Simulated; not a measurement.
# C2H4BFSe: vertical spin-state energies in Python

Which spin state of C2H4BFSe lies lowest at this geometry? The task is vertical spin-state energies, for C2H4BFSe. SMILES: C=C([SeH])BF.

Program: an electronic-structure code, driven from Python. Level of theory: r2SCAN/6-31G*. These are calculated values, not measurements.

## Step 1: Starting point

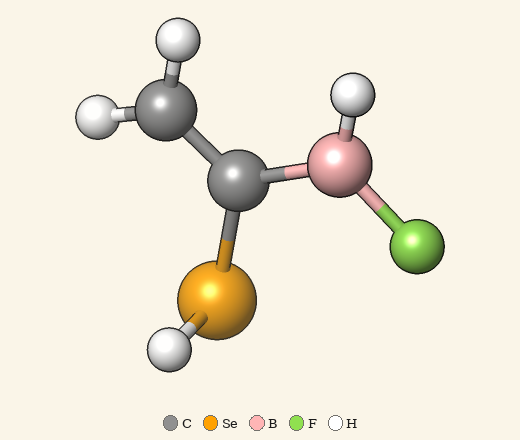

The starting structure, viewed from a chosen angle; carbon grey, selenium orange, boron pink, fluorine green, hydrogen white.

No structure file is read: the coordinates are typed or built in the script.

## Step 2: The script

Contents of c2h4bfse.py:

```python
'''Gap between spin states of C2H4BFSe at one geometry.'''

import dft as az
from ase import Atoms

atoms = Atoms(['C', 'C', 'Se', 'B', 'F', 'H', 'H', 'H', 'H'], positions=[
    (0.5522, 0.7376, 1.0063),
    (-0.2177, 0.1069, 0.0898),
    (-1.9276, -0.6728, 0.584),
    (0.3674, -0.042, -1.3886),
    (-0.4921, -0.7929, -2.3673),
    (0.1421, 0.9035, 2.011),
    (1.4836, 1.2378, 0.7396),
    (-1.1473, -1.9623, 0.9844),
    (1.3277, 0.4379, -1.6762),
])
c2h4bfse = az.Crystal.molecule_from_ase(atoms)

calculation = (
    c2h4bfse.calculation()
    .basis(gaussian='6-31G*')
    .functional('r2scan')
)
found = {}
for unpaired in [0, 2]:
    rep = calculation.spin('collinear', total=unpaired).run(threads=1).report
    s = unpaired / 2
    found[unpaired] = rep['free_energy_ev']
    print(f'2S+1 = {unpaired + 1}: E = {found[unpaired]:.5f} eV, <S^2> = {abs(rep["mean_field"]["state"]["spin_squared"]):.3f} (pure state {s * (s + 1):.2f})')
lowest = min(found, key=found.get)
for unpaired, e in found.items():
    print(f'multiplicity {unpaired + 1}: {96.485332 * (e - found[lowest]):.1f} kJ/mol above the lowest')
```

## Step 3: What the engine is handed

The package turns the script's settings into the engine's input (first run):

```yaml
crystal:
  periodic: [false, false, false]
  atoms:
    - { symbol: C, position_ang: [0.5522, 0.7376, 1.0063] }
    - { symbol: C, position_ang: [-0.2177, 0.1069, 0.0898] }
    - { symbol: Se, position_ang: [-1.9276, -0.6728, 0.584] }
    - { symbol: B, position_ang: [0.3674, -0.042, -1.3886] }
    - { symbol: F, position_ang: [-0.4921, -0.7929, -2.3673] }
    - { symbol: H, position_ang: [0.1421, 0.9035, 2.011] }
    - { symbol: H, position_ang: [1.4836, 1.2378, 0.7396] }
    - { symbol: H, position_ang: [-1.1473, -1.9623, 0.9844] }
    - { symbol: H, position_ang: [1.3277, 0.4379, -1.6762] }
basis:
  gaussian:
    orbitals: "6-31G*"
hamiltonian:
  xc: r2scan
magnetization:
  spin_polarized: true
  initial_magnetization: 0.0
```

## Step 4: Running it

Run with:

```console
$ python c2h4bfse.py
```

Standard output:

```text
2S+1 = 1: E = -70870.14321 eV, <S^2> = 0.000 (pure state 0.00)
2S+1 = 3: E = -70866.79375 eV, <S^2> = 2.009 (pure state 2.00)
multiplicity 1: 0.0 kJ/mol above the lowest
multiplicity 3: 323.2 kJ/mol above the lowest
```

Wall time 61 s (1 thread of Arm Neoverse V2, shared host); peak memory 0.35 GiB.

## Step 5: What changed from run to run

The engine's inputs for the other runs:

Run 2, against run 1:

```diff
@@ -20 +20 @@
-  initial_magnetization: 0.0
+  initial_magnetization: 2.0
```

Lines on the test bed's own set-up are left out of the output.

## Step 6: The runs side by side

The 2 runs, in the order started:

| run | 2S+1 | energy from run 1 (eV) | <S²> | SCF cycles | CPU time (s) |
| --- | --- | --- | --- | --- | --- |
| 1 | 1 | 0.0000 | 0.00 | 19 | 13 |
| 2 | 3 | 3.3495 | 2.01 | 72 | 48 |

## Step 7: Results

```
        quantity             value
   runs compared                 2
          lowest  run 1 (2S+1 = 1)
next above it by          3.349 eV
```

In order: multiplicity 1 (+0.00 eV) and multiplicity 3 (+3.35 eV), all at the one geometry. The geometry is a force-field or estimated start, not a minimum of this method, and the basis set is short of its limit. All parts are taken at fixed geometry, without zero-point energy.
